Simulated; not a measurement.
# Where the states of glassy 32CaO-68Al₂O₃ (mol %) lie

Glassy 32CaO-68Al₂O₃ (mol %). The cell has 113 atoms. It was melted and quenched with a classical force field, then relaxed with the functional used here. Calculated with the revPBE functional (a plane-wave cutoff of 420 eV and the Γ point alone). The curves show what each element contributes.

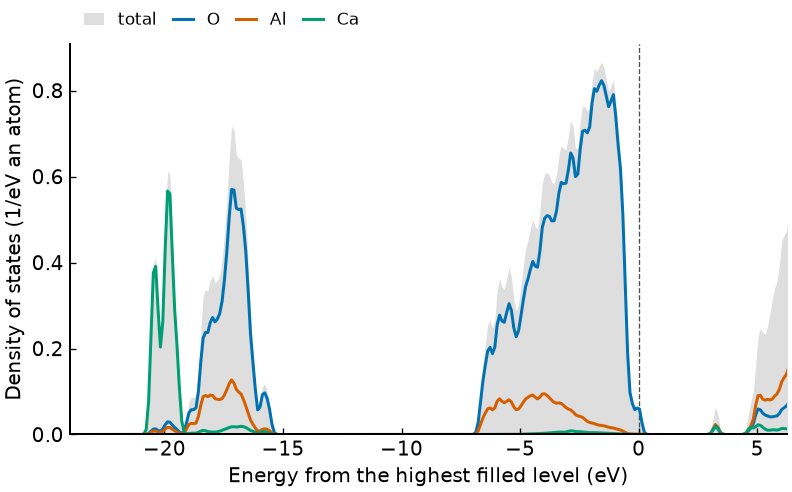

Filled and empty levels are 3.3 eV apart. Only the Γ point was run; other k-points may narrow this a little. The uppermost 1.5 eV of filled states are almost all O p. The coloured curves come from projections on atomic orbitals, which miss part of the empty states. The lone peak at 3.3 eV is a single level: the Γ point catches only the bottom of that band, and more k-points would fill the empty stretch above it. revPBE as a rule gives too small a gap. Another cell of the same composition would give somewhat different levels, above all at the edges of the gap, where single levels can stand apart from the rest.

Cost of the run (SCF and DOS, revPBE, Ca9Al38O66, 113 atoms, k-mesh 1×1×1, cutoff 420 eV): 30 s of wall time on 4 threads of Arm Neoverse V1, shared host.
